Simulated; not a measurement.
# ClFGe2H5N: what the fields show

The calculation's input:

```
crystal:
  periodic: [false, false, false]
  atoms:
    - { symbol: F, position_ang: [2.9878, -0.3968, -0.5124] }
    - { symbol: Ge, position_ang: [1.4627, 0.1742, 0.1443] }
    - { symbol: Cl, position_ang: [1.553, 0.1199, 2.3078] }
    - { symbol: "N", position_ang: [0.0816, -0.9266, -0.457] }
    - { symbol: Ge, position_ang: [-1.5234, -0.09, -0.0059] }
    - { symbol: H, position_ang: [1.2189, 1.6301, -0.33] }
    - { symbol: H, position_ang: [0.1336, -0.9307, -1.5001] }
    - { symbol: H, position_ang: [-2.7093, -0.9312, -0.5426] }
    - { symbol: H, position_ang: [-1.6343, 0.0272, 1.5358] }
    - { symbol: H, position_ang: [-1.5707, 1.324, -0.6398] }
basis:
  gaussian:
    orbitals: def2-TZVP
hamiltonian:
  xc: cam_b3lyp
output:
  orbitals: {}
```

Launched as:

```sh
python energy_clfge2h5n.py
```

The calculation used an electronic-structure code, SCF cam_b3lyp, Gaussian basis.

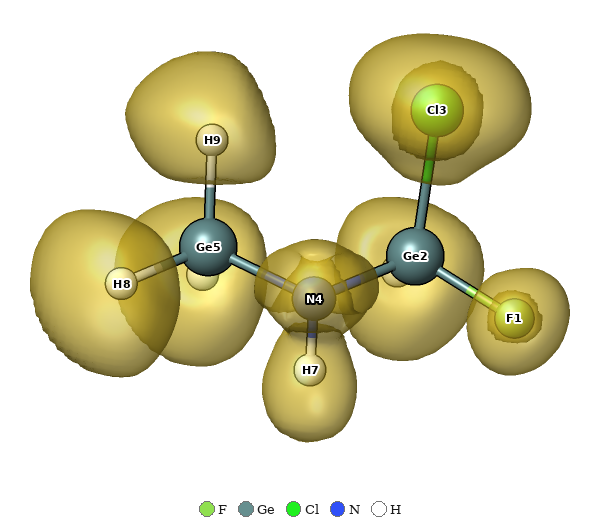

Figure 1. Isosurface of the electron localisation function at 0.75 (yellow), seen across its widest extent. Core shells and regions of very low density are left out.

Question: Where are the electrons localised?

Answer: The ELF exceeds this value in four regions around hydrogen nuclei, one region on Cl in which the atom's valence shell and bonds are merged, one region wrapped around F (its valence shell) and one joined region spread over several atoms (H, N), in which their bonds and any lone pairs are merged. Profiles from the grid: Ge–F (1.76 Å): the ELF peaks at about 0.80 in the valence shell of F, 0.5 Å from its nucleus, and is about 0.25 at the midpoint. Ge–N (1.87 Å): the ELF peaks at about 0.85 in the valence shell of N, 0.7 Å from its nucleus, and is about 0.45 at the midpoint.

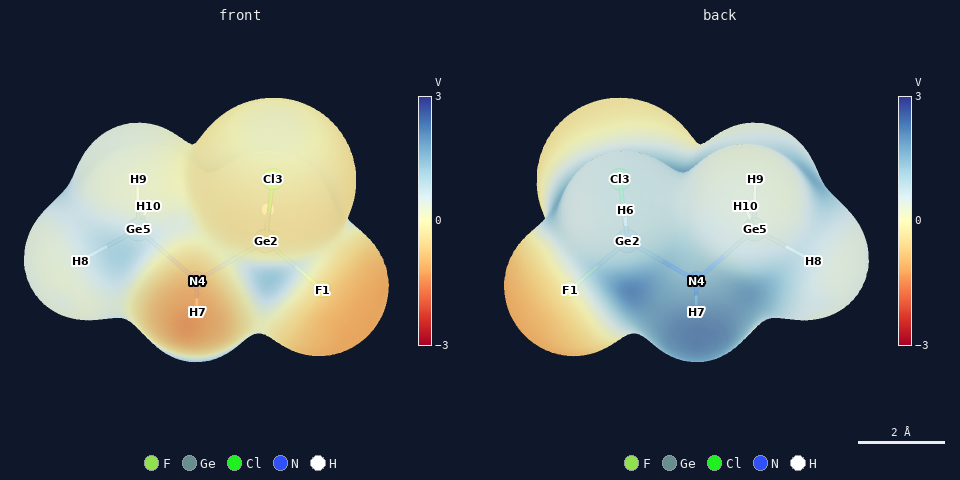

Figure 2. The electrostatic potential painted on the density surface at 0.002 e/bohr³, seen from the front and from behind; the colour scale runs from red (negative) to blue (positive).

Question: Describe the electrostatic potential map.

Answer: The most negative region (about −1.2 V) lies over N4, the most positive (about +2.2 V) over Ge2 and H7. Cl3 shows a σ-hole: about +0.2 V at the tip opposite its bond, against about −0.3 V on its flanks. N4 is a likely acceptor of a hydrogen bond.

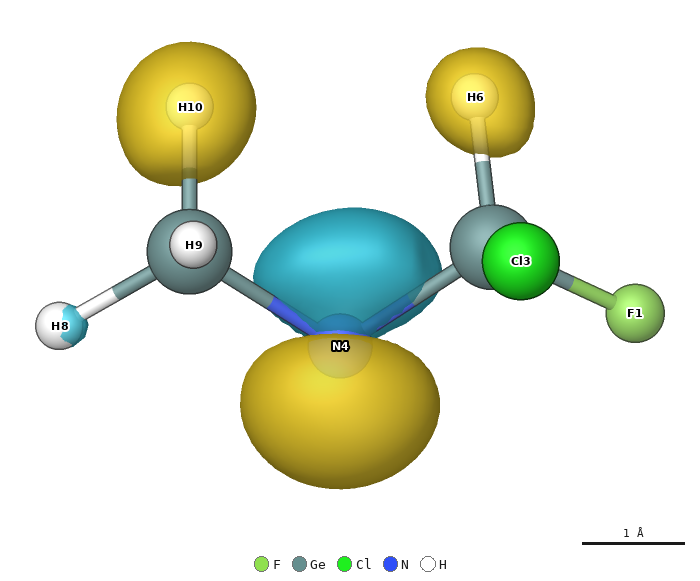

Figure 3. The HOMO at ±0.15 Å⁻³ᐟ² (yellow and cyan are the two phases), seen from one side.

Question: Where does this orbital lie, and at what energy?

Answer: Its weight (Hirshfeld) is mainly on N4 (about 55 %), Ge5 (about 10 %), H10 (about 10 %) and Ge2 (about 10 %). Its energy is −9.56 eV.

Time and hardware: the run behind this (10 atoms in its input) took 14 s of wall time on one thread of Arm Neoverse V2. The host was shared, and the program was a development build.
